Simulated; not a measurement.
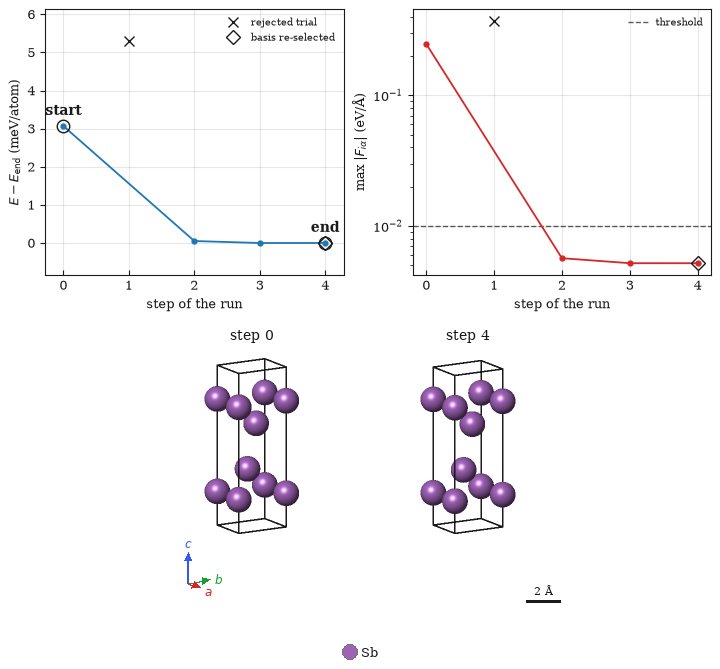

First and last geometry of a relaxation of crystalline Sb (a generated structure, set up in P-3m1), with the history of the run. The picture is a spheres-only view of the cell of the calculation, seen slightly off an axis.

These are results of DFT PBE, scalar-relativistic, plane waves, PAW, not measurements.

The input:
```yaml
crystal:
  lattice:
    - [4.2094831914, -2.86e-08, 0.0]
    - [-2.1047415709, 3.6455193948, 0.0]
    - [0.0, 0.0, 9.6077214543]
  atoms:
    - { symbol: Sb, position: [0.0, 0.0, 0.789208] }
    - { symbol: Sb, position: [0.0, 0.0, 0.210792] }
    - { symbol: Sb, position: [0.3333333333, 0.6666666667, 0.626989] }
    - { symbol: Sb, position: [0.6666666667, 0.3333333333, 0.373011] }
basis:
  ecutwfc: 420
kpoints:
  mp_grid: { grid: [12, 12, 6] }
hamiltonian:
  xc: pbe
scf:
  occupations: { method: gaussian, width: 0.1 }
output:
  forces: true
  stress: true
  eigenvalues: true
relax:
  adjacent_minimum: "off"
  f_tol: 0.01
  max_steps: 30
  cell: { stress_tol: 0.1, fix: [volume] }
```

Command:
```bash
dft run input.yaml --threads 1 --pin off --max-ram 3072MiB --backend cpu --events-out ev --progress --plain --runs-dir out
```

**Read the history and describe the run.**

It converged. The largest moves relative to the cell, 0.061 Å, are those of Sb1 and Sb2. Sb1 goes along +c. The drawn cell changes at constant volume: a = b 4.209 → 4.234 Å (+0.6 %), c 9.608 → 9.495 Å (−1.2 %). Some distances before and after: Sb1–Sb3 2.887 → 2.911 Å. The space group stays P-3m1 (No. 164). Over 2 accepted moves (4 points after the start) the energy falls by 3.1 meV per atom. Largest force component: 0.25 eV/Å at the start, 0.0052 eV/Å at the end. Pressure: 1.27 GPa at the start and 0.43 GPa at the end. The line search rejected the trial step at point 1 of the run. The SCF was repeated once at an unchanged geometry on a basis and grid sized afresh for the cell, which shifted the energy by less than 0.05 meV per atom at most. Cost: 72 s on 1 thread of Intel(R) Xeon(R) 6975P-C (Granite Rapids) (shared host), peak memory 0.68 GiB.
